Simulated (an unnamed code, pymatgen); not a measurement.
## Indexing a powder pattern

A single-phase powder gives the lines below with neutrons of λ = 2.52 Å. Its formula is CaCo3. Its calculated density is 5.53 g/cm³.

The pattern is calculated, not measured: kinematic powder neutron diffraction, constant wavelength, bound coherent scattering lengths of natural elements, Lorentz factor 1/(sin² θ cos θ), nuclear scattering alone (pymatgen; isotropic B of 1.52 Å² (Co) and 1.14 Å² (Ca)). Listed are lines of intensity 1 or more between 0° and 90°.

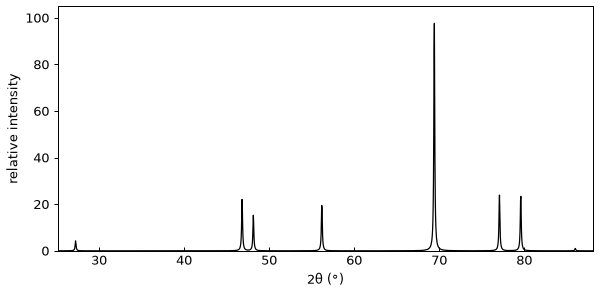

```tsv
2θ (°)	d (Å)	I
27.242	5.3504	4.3
46.822	3.1712	22.3
48.145	3.0891	15.2
56.197	2.6752	20.5
69.420	2.2128	100.0
77.080	2.0223	24.0
79.588	1.9687	24.3
85.997	1.8476	1.0
```

Q: What are the crystal system, the lattice parameters and the possible space groups?

The lines index on hexagonal axes, where 1/d² = 4(h² + hk + k²)/(3a²) + l²/c². Least squares over the listed lines gives 4/(3a²) = 0.034932 and 1/c² = 0.064506 Å⁻².

```
2θ (°)  1/d² obs  hkl  1/d² calc
27.242   0.03493  100    0.03493
46.822   0.09944  101    0.09944
48.145   0.10480  110    0.10480
56.197   0.13973  200    0.13973
69.420   0.20423  201    0.20423
77.080   0.24452  210    0.24452
79.588   0.25802  002    0.25802
85.997   0.29296  102    0.29296
```

Cell: a = 6.1781 Å, c = 3.9373 Å; volume 130.2 Å³.

In the true structure no condition holds for general hkl: the lattice is primitive. Further conditions: hhl: l=2n (conditions on zones mark glide planes, those on rows screw axes). Absences alone leave P31c, P-31c, P6_3mc, P-62c and P6_3/mmc; intensities must choose among them.

Z = ρV/(1.6605 M) = 5.53 × 130.2/(1.6605 × 216.88) = 2.00, so Z = 2.

The pattern was computed from this structure, CaCo₃, P6_3/mmc (no. 194):

| site | atom | x | y | z |
| --- | --- | --- | --- | --- |
| 6h | Co | 0.2512 | 0.1256 | 3/4 |
| 2d | Ca | 2/3 | 1/3 | 1/4 |

A made-up structure: cell and coordinates come from a PBEsol relaxation of a made-up starting structure.

Measured cost of the runs behind these results (CaCo3), all on 4 threads of Intel Xeon Platinum 8488C (Sapphire Rapids), shared host:

| program | run | level | atoms | k-mesh | cutoff | wall time |
| --- | --- | --- | --- | --- | --- | --- |
| pymatgen | neutron powder pattern | – | – | – | – | 1.1 s |
| unnamed code | cell relaxation | PBEsol, spin-polarised | 8 | 6×6×6 | 420 eV | 2.3 min |

[Logs are printed without paths, hosts, clocks, repeated set-up lines and the standing remarks that a program may print on its own settings, such as how far it seeks lower states.]

[A formula made up here can match a known compound.]
